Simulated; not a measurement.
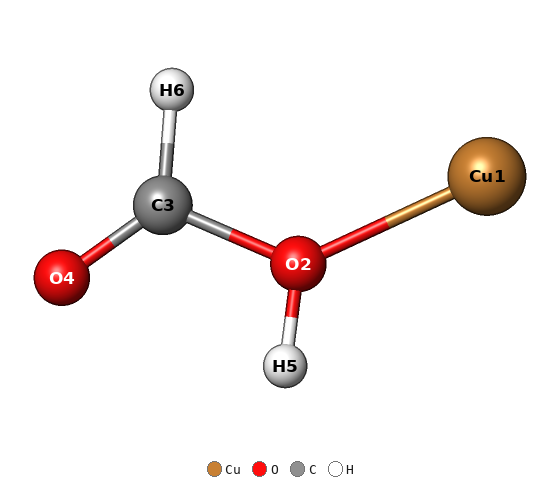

Charge +1, singlet. Harmonic vibrations computed with RKS PBE0-D4/def2-TZVP at a stationary point of the same level.

> Is this a minimum or a saddle point?

A minimum: no imaginary frequency, and the lowest mode lies at 71 cm⁻¹.

> List the wavenumbers.

12 modes: 71, 147, 280, 607, 650, 972, 1016, 1275, 1386, 1944, 3110, 3693 cm⁻¹.

Run time: the PBE0-D4/def2-TZVP vibrational analysis behind this (6 atoms in its input) needed 52 s of wall time on 4 threads (processor not recorded). The program was a development build.
